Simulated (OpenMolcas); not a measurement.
# Run report: SiO, single-point calculation

SiO, multiplicity 3, SMILES O=[Si], computed with CASPT2/cc-pVDZ (OpenMolcas 26.06).

The geometry is that of the parent species in another charge or spin state. The geometry comes from this level: PBE0-D4/def2-TZVP.

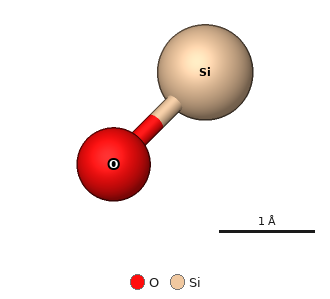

Fig. 1: The input geometry (ball-and-stick view, seen at an oblique angle). Bond lengths as drawn: O–Si 1.51 Å.

## Input file
```
&GATEWAY
  Coord
  2
  angstrom
  O       -0.640700       0.231500      -0.324000
  Si       0.640700      -0.231500       0.324000
  Basis
  cc-pVDZ
  Group
  NoSym

&SEWARD

&RASSCF
  FileOrb
  $CurrDir/step2.RasOrb
  Spin
  3
  Nactel
  4 0 0
  Inactive
  9
  Ras2
  4
  OrbListing
  Nothing

&CASPT2
  Imaginary
  0.2
```

Machine: 1 thread of Arm Neoverse V1, 24 GiB of memory available, shared host.

Launched with:
```bash
export MOLCAS_MEM=1860
pymolcas step4.input > step4.log
```

## Log
```
--- Start Module: gateway ---

                                              &GATEWAY

                       available to each process: 1.9 GB of memory, 1 thread

++    Symmetry information:
      ---------------------

                    Character Table for C1

                             E
                    a        1  x, y, xy, Rz, z, xz, Ry, yz, Rx, I
--

++    Basis set information:
      ----------------------

      Basis set label: O.CC-PVDZ.........

      Electronic valence basis set:
      ------------------
      Associated Effective Charge   8.000000 au
      Associated Actual Charge      8.000000 au
      Nuclear Model: Point charge

      Shell  nPrim  nBasis  Cartesian Spherical Contaminant
         s       9       3        X
         p       4       2        X
         d       1       1                 X

      Basis set label: SI.CC-PVDZ.........

      Electronic valence basis set:
      ------------------
      Associated Effective Charge  14.000000 au
      Associated Actual Charge     14.000000 au
      Nuclear Model: Point charge

      Shell  nPrim  nBasis  Cartesian Spherical Contaminant
         s      12       4        X
         p       8       3        X
         d       1       1                 X
--

++    Molecular structure info:
      -------------------------

                    ************************************************
                    **** Cartesian Coordinates / bohr, angstrom ****
                    ************************************************

     Center  Label                x              y              z                     x              y              z
        1      O1              -1.210748       0.437472      -0.612271             -0.640700       0.231500      -0.324000
        2      SI2              1.210748      -0.437472       0.612271              0.640700      -0.231500       0.324000
--

            Nuclear Potential Energy             39.28333234 au

--- Stop Module: gateway /rc=_RC_ALL_IS_WELL_ ---

--- Start Module: seward ---

                                              &SEWARD

                       available to each process: 1.9 GB of memory, 1 thread

               SEWARD will generate:
                  Multipole Moment integrals up to order  2
                  Kinetic Energy integrals
                  Nuclear Attraction integrals (point charge)
                  One-Electron Hamiltonian integrals
                  Velocity integrals
                  Orbital angular momentum around (  0.3299  -0.1192   0.1668 )
                  Velocity quadrupole around (  0.3299  -0.1192   0.1668 )
                  Two-Electron Repulsion integrals

                   Integrals are discarded if absolute value <: 1.00E-14
                   Integral cutoff threshold is set to       <: 1.00E-16

            Nuclear Potential Energy             39.28333234 au

      Basis set specifications :
      Symmetry species         a
      Basis functions           32

--- Stop Module: seward /rc=_RC_ALL_IS_WELL_ ---

--- Start Module: rasscf ---

                                              &RASSCF

                       available to each process: 1.9 GB of memory, 1 thread

      Header of the ONEINT file:
      --------------------------

      OrdInt status: non-squared

      Cartesian coordinates in angstrom:
      -----------------------------------------------------
      No.  Label        X            Y            Z
      -----------------------------------------------------
       1   O1        -0.64070000   0.23150000  -0.32400000
       2   SI2        0.64070000  -0.23150000   0.32400000
      -----------------------------------------------------
      Nuclear repulsion energy =   39.28333234

++    Wave function specifications:
      -----------------------------

      Number of closed shell electrons          18
      Number of electrons in active shells       4
      Max number of holes in RAS1 space          0
      Max nr of electrons in RAS3 space          0
      Number of inactive orbitals                9
      Number of active orbitals                  4
      Number of secondary orbitals              19
      Spin quantum number                      1.0
      State symmetry                             1
--

++    Orbital specifications:
      -----------------------

      Symmetry species                           1
                                                 a
      Frozen orbitals                            0
      Inactive orbitals                          9
      Active orbitals                            4
      RAS1 orbitals                              0
      RAS2 orbitals                              4
      RAS3 orbitals                              0
      Secondary orbitals                        19
      Deleted orbitals                           0
      Number of basis functions                 32
--

++    CI expansion specifications:
      ----------------------------

      Number of CSFs                            15
      Number of determinants                    16
      Number of root(s) required                 1
      Root chosen for geometry opt.              1
      CI root used                               1

      highest root included in the CI            1
      max. size of the explicit Hamiltonian     15
--

++    Optimization specifications:
      ----------------------------

      RASSCF algorithm: Conventional
      Maximum number of macro iterations       200
      Maximum number of SX iterations          100
      Threshold for RASSCF energy            1.000E-08
      Threshold for max MO rotation          1.000E-01
      Threshold for max BLB element          1.000E-04
      Level shift parameter                  5.000E-01
      Make Quasi-Newton update
--

      The MO-coefficients are taken from the file:
      step2.RasOrb
      Title: RASSCF average (pseudo-natural) orbitals

      Total molecular charge    0.00

      ************************************************************************************************************************
      *                                            Wave function control section                                             *
      ************************************************************************************************************************

                                         RASSCF iterations: Energy and convergence statistics
                                         ----------------------------------------------------

          iter iter root      energy       change     param      element    value   shift minimum  type update hh:mm:ss
 Nr of preliminary CI iterations:   1
        1   1    7    1  -363.61376018    0.00E+00   1.34E-01*  13  16 1  1.00E-01*  0.32   0.00    SX    NO    0:00:00
        2   1    6    1  -363.65658629   -4.28E-02*  5.52E-02   13  16 1  4.54E-02*  0.33   0.00    SX    NO    0:00:00
        3   1    6    1  -363.66664147   -1.01E-02*  3.50E-02   13  16 1  2.30E-02*  0.31   0.00    SX    NO    0:00:00
        4   1    6    1  -363.67001770   -3.38E-03*  2.36E-02    8  11 1 -1.38E-02*  0.31   0.00    SX    NO    0:00:00
        5   1    5    1  -363.67127305   -1.26E-03*  3.24E-02    8  11 1 -9.45E-03*  0.30   2.50    LS   YES    0:00:00
        6   1    5    1  -363.67209214   -8.19E-04* -1.47E-02    9  25 1  5.51E-03*  0.29   1.30    QN   YES    0:00:00
        7   1    5    1  -363.67222395   -1.32E-04* -8.59E-03   10  24 1 -1.93E-03*  0.29   1.60    LS   YES    0:00:00
        8   1    5    1  -363.67223846   -1.45E-05*  3.15E-03   13  16 1 -2.33E-03*  0.29   0.82    QN   YES    0:00:00
        9   1    5    1  -363.67227237   -3.39E-05*  6.94E-03   10  21 1  1.57E-03*  0.29   1.67    QN   YES    0:00:00
       10   1    5    1  -363.67229246   -2.01E-05*  2.76E-03   10  21 1  7.20E-04*  0.29   1.12    QN   YES    0:00:00
       11   1    5    1  -363.67229701   -4.55E-06*  2.39E-02    9  25 1 -1.17E-03*  0.29   1.56    QN   YES    0:00:00
       12   1    5    1  -363.67227314    2.39E-05*  8.64E-03    9  25 1  8.24E-03*  0.28   0.47    LS   YES    0:00:00
       13   1    4    1  -363.67229781   -2.47E-05*  1.25E-02    8  26 1  2.16E-03*  0.29   2.50    LS   YES    0:00:00
       14   1    5    1  -363.67230141   -3.59E-06*  8.46E-03    9  25 1 -4.53E-03*  0.29   0.68    QN   YES    0:00:00
       15   1    4    1  -363.67230476   -3.35E-06*  3.84E-03    9  25 1  2.91E-03*  0.29   0.54    LS   YES    0:00:00
       16   1    4    1  -363.67230589   -1.13E-06*  4.33E-04    8  26 1  1.47E-03*  0.29   0.52    SX   YES    0:00:00
       17   1    4    1  -363.67230628   -3.98E-07*  2.23E-04    9  25 1  1.25E-03*  0.29   0.48    LS   YES    0:00:00
       18   1    4    1  -363.67230659   -3.06E-07*  5.40E-04    9  22 1  2.68E-04*  0.29   0.62    QN   YES    0:00:00
       19   1    4    1  -363.67230704   -4.47E-07*  8.08E-04    9  25 1  2.93E-04*  0.29   2.50    LS   YES    0:00:00
       20   1    4    1  -363.67230695    9.17E-08*  3.30E-04    9  22 1 -3.85E-04*  0.29   0.42    LS   YES    0:00:00
       21   1    4    1  -363.67230709   -1.48E-07*  1.62E-04    9  25 1  2.23E-04*  0.29   1.49    QN   YES    0:00:00
       22   1    4    1  -363.67230717   -7.40E-08* -7.58E-05    9  25 1  1.58E-04*  0.29   1.67    QN   YES    0:00:00
       23   1    3    1  -363.67230720   -3.27E-08* -5.32E-05    9  25 1 -3.59E-05   0.29   0.85    QN   YES    0:00:00
       24   1    3    1  -363.67230720   -4.99E-10  -2.52E-05    9  25 1  2.78E-05   0.29   0.48    QN   YES    0:00:00
      Convergence after 24 iterations
       25   1    3    1  -363.67230720   -8.16E-10  -2.52E-05    9  25 1  7.36E-06   0.29   0.48    QN   YES    0:00:00

      ************************************************************************************************************************
                                                      Wave function printout:
                       occupation of active orbitals, and spin coupling of open shells (u,d: Spin up or down)
      ************************************************************************************************************************

      Note: transformation to natural orbitals
      has been made, which may change the order of the CSFs.

      printout of CI-coefficients larger than  0.05 for root  1
      energy=    -363.672307
      conf/sym  1111     Coeff  Weight
             2  2u0u  -0.98150 0.96334
            14  0u2u  -0.17996 0.03239

      Natural orbitals and occupation numbers for root  1
      sym 1:   1.930959   1.000000   0.069041   1.000000

      ************************************************************************************************************************
      *                                                    Final results                                                     *
      ************************************************************************************************************************

++    Final optimization conditions:
      ------------------------------

      Average CI energy                            -363.67230720
      RASSCF energy for state  1                   -363.67230720
      Super-CI energy                                -0.00000000
      RASSCF energy change                           -0.00000000
      Max change in MO coefficients               3.786E-05
      Max non-diagonal density matrix element    -2.519E-05
      Maximum BLB matrix element                  7.364E-06
      (orbital pair   9,  25 in symmetry   1)
      Norm of electronic gradient            3.233E-05
--

      Final state energy(ies):
      ------------------------

::    RASSCF root number  1 Total energy:   -363.67230720
      Von Neumann Entropy (Root   1) =  1.21658

      Mulliken population analysis for root number:  1
      -----------------------------------------------

++    Molecular charges:
      ------------------

      Mulliken charges per centre
      ---------------------------

                O1      SI2
      Total    8.4721 13.5279

      N-E     -0.4721  0.4721

      Total electronic charge=   22.000000

      Total            charge=   -0.000000
--

      Expectation values of various properties for root number:  1
      -----------------------------------------------------------

++    Molecular properties:
      ---------------------

      Charge (e):
                      =   -0.0000
      Dipole Moment (debye):
      Origin of the operator (angstrom)=    0.1746   -0.0631    0.0883
                   X=  3.2397E+00               Y= -1.1706E+00               Z=  1.6383E+00           Total=  3.8144E+00
      Quadrupole Moment (debye*angstrom):
      Origin of the operator (angstrom)=    0.1746   -0.0631    0.0883
                  XX= -1.7627E+01              XY=  2.9724E-01              XZ= -9.4556E-01              YY= -1.8893E+01
                  YZ= -1.0736E+00              ZZ= -1.7110E+01
      In traceless form (debye*angstrom)
                  XX=  3.7420E-01              XY=  4.4585E-01              XZ= -1.4183E+00              YY= -1.5241E+00
                  YZ= -1.6104E+00              ZZ=  1.1499E+00
--

      Mulliken spin population analysis for root number:  1
      ---------------------------------------------------

++    Molecular charges:
      ------------------

      Mulliken spin population per centre
      ---------------------------

                O1      SI2
      Total    0.0983  1.9017

      Total electronic spin=    2.000000
--

      Average orbitals are written to the RASORB file
      Natural orbitals for root   1 are written to the RASORB.1 file
      Spin density orbitals for root   1 are written to the SPDORB.1 file

--- Stop Module: rasscf /rc=_RC_ALL_IS_WELL_ ---
--- Module rasscf spent 1 second ---

--- Start Module: caspt2 ---

                                              &CASPT2

                       available to each process: 1.9 GB of memory, 1 thread

++    Wave function specifications:
      -----------------------------

      Number of closed shell electrons          12
      Number of electrons in active shells       4
      Max number of holes in RAS1 space          0
      Max number of electrons in RAS3 space      0
      Number of inactive orbitals                6
      Number of active orbitals                  4
      Number of secondary orbitals              19
      Spin quantum number                      1.0
      State symmetry                             1
      Number of CSFs                            15
      Number of CASSCF root(s) available         1
      CASPT2 state passed to geometry opt.       1
      A file JOBMIX will be created
      This is a CASSCF or RASSCF reference function
--

++    Orbital specifications:
      -----------------------

      Symmetry species                           1
                                                 a
      Frozen orbitals                            3
      Inactive orbitals                          6
      Active orbitals                            4
      Secondary orbitals                        19
      Deleted orbitals                           0
      Number of basis functions                 32
--

++    CASPT2 specifications:
      ----------------------

      Type of calculation                        SS-CASPT2
      Fock operator                              state-specific
      IPEA shift                                 0.25
      Real shift                                 0.00
      Imaginary shift                            0.20
      The input orbitals will be transformed to quasi-canonical
--

--------------------------------------------------------------------------------
 Estimated memory requirements:
  POLY3 :                   250665
  RHS:                      260812
  SIGMA :                   268240
  PRPCTL:                        0
 Available workspace:    232489722

++ CASPT2 computation for group   1

********************************************************************************
 Multi-State initialization phase begins for group   1
--------------------------------------------------------------------------------
********************************************************************************
 Compute H0 matrices for state    1
--------------------------------------------------------------------------------
--------------------------------------------------------------------------------
 H0 matrices have been computed.

********************************************************************************
  CASPT2 EQUATION SOLUTION
--------------------------------------------------------------------------------

  Total nr of CASPT2 parameters:
   Before reduction:       26429
   After  reduction:       24243

 Variance of |WF0>:       0.8880454753

 The contributions to the second order correlation energy in atomic units.
-----------------------------------------------------------------------------------------------------------------------------
  IT.      VJTU        VJTI        ATVX        AIVX        VJAI        BVAT        BJAT        BJAI        TOTAL       RNORM
-----------------------------------------------------------------------------------------------------------------------------
   1    -0.010155   -0.002076   -0.006608   -0.042967   -0.021149   -0.012670   -0.045749   -0.080794   -0.222169    0.011615
   2    -0.010892   -0.002134   -0.006832   -0.043518   -0.021221   -0.012733   -0.045681   -0.080831   -0.223840    0.002488
   3    -0.010904   -0.002128   -0.006844   -0.043593   -0.021212   -0.012738   -0.045740   -0.080825   -0.223984    0.000403
   4    -0.010909   -0.002129   -0.006840   -0.043567   -0.021208   -0.012737   -0.045741   -0.080823   -0.223956    0.000095
   5    -0.010910   -0.002129   -0.006839   -0.043566   -0.021208   -0.012737   -0.045741   -0.080824   -0.223953    0.000020
   6    -0.010910   -0.002129   -0.006839   -0.043567   -0.021209   -0.012737   -0.045741   -0.080824   -0.223954    0.000005
-----------------------------------------------------------------------------------------------------------------------------

  FINAL CASPT2 RESULT:

      Reference energy:        -363.6723072016
      E2 (Non-variational):      -0.2239544627
      Shift correction:          -0.0015115131
      E2 (Variational):          -0.2254659758
      Total energy:            -363.8977731774
      Residual norm:              0.0000009821
      Reference weight:           0.92777

      Contributions to the CASPT2 correlation energy
      Active & Virtual Only:         -0.0195759025
      One Inactive Excited:          -0.1002172920
      Two Inactive Excited:          -0.1041612682

++ Denominators, etc.
--------------------------------------------------------------------------------------------------------------
 Report on small energy denominators, large coefficients, and large energy contributions.
CASE  SYMM ACTIVE-MIX  NON-ACTIVE INDICES          DENOMINATOR     RHS VALUE       COEFFICIENT     CONTRIBUTION
VJTU     1  Mu1.0007  In1.008                       1.06015362      0.06058463     -0.05580879     -0.00338116
VJTU     1  Mu1.0008  In1.008                       1.14878700     -0.05719517      0.05090888     -0.00291174
VJTU     1  Mu1.0001  In1.009                       0.25864043     -0.00000000      0.00000000     -0.00000000
VJTU     1  Mu1.0012  In1.009                       1.20854086     -0.05291467      0.04264720     -0.00225666
VJTU     1  Mu1.0013  In1.009                       1.29622834      0.04428425     -0.03386162     -0.00149954
VJTIM    1  Mu1.0001  In1.009 In1.008               0.98536514      0.03352463     -0.03289067     -0.00110265
ATVX     1  Mu1.0001  Se1.014                       0.29584702     -0.00000000      0.00000000     -0.00000000
ATVX     1  Mu1.0014  Se1.014                       1.24147088      0.03231918     -0.02909819     -0.00094043
AIVX     1  Mu1.0016  In1.007 Se1.014               2.23616781     -0.07375766      0.03130178     -0.00230875
AIVX     1  Mu1.0016  In1.008 Se1.014               1.55380483     -0.03971796      0.02517863     -0.00100004
AIVX     1  Mu1.0016  In1.008 Se1.020               1.91543775      0.07689804     -0.03851456     -0.00296169
AIVX     1  Mu1.0002  In1.008 Se1.022               1.25146802     -0.03371242      0.02665945     -0.00089875
AIVX     1  Mu1.0016  In1.009 Se1.022               1.92940391     -0.08540449      0.04255877     -0.00363471
AIVX     1  Mu1.0016  In1.007 Se1.023               3.00806519     -0.09361310      0.02979206     -0.00278893
AIVX     1  Mu1.0016  In1.009 Se1.025               2.61969226      0.12166741     -0.04259947     -0.00518297
AIVX     1  Mu1.0016  In1.008 Se1.026               2.75442004     -0.11599699      0.03904232     -0.00452879
BJATM    1  Mu1.0002  In1.009 Se1.029 Se1.028       6.89311688      0.17244206     -0.02500449     -0.00431183
BJAIP    1  Se1.026 In1.008 Se1.026 In1.008         3.94957849      0.10183562     -0.02583272     -0.00263069
BJAIP    1  Se1.025 In1.009 Se1.025 In1.009         3.68012293      0.12649271     -0.03429084     -0.00433754
BJAIM    1  Se1.025 In1.008 Se1.025 In1.009         3.81485071      0.12548043     -0.03289821     -0.00412808
--

   (Skipping property calculation,
    use PROP keyword to activate)
--

  Total CASPT2 energies:
::    CASPT2 Root  1     Total energy:   -363.89777318

  A NEW JOBIPH FILE NAMED 'JOBMIX' IS PREPARED.
********************************************************************************
--- Stop Module: caspt2 /rc=_RC_ALL_IS_WELL_ ---

.##################.
.# Happy landing! #.
.##################.

    Timing: Wall=2.22 User=1.72 System=0.49
```

## Key numbers

| quantity | value |
| --- | --- |
| outcome | converged |
| total energy | −363.897773 hartree |
| CASSCF energy | −363.672307 hartree |
| basis functions | 32 |
| wall time | 2.5 s |
| peak memory | 0.37 GiB |
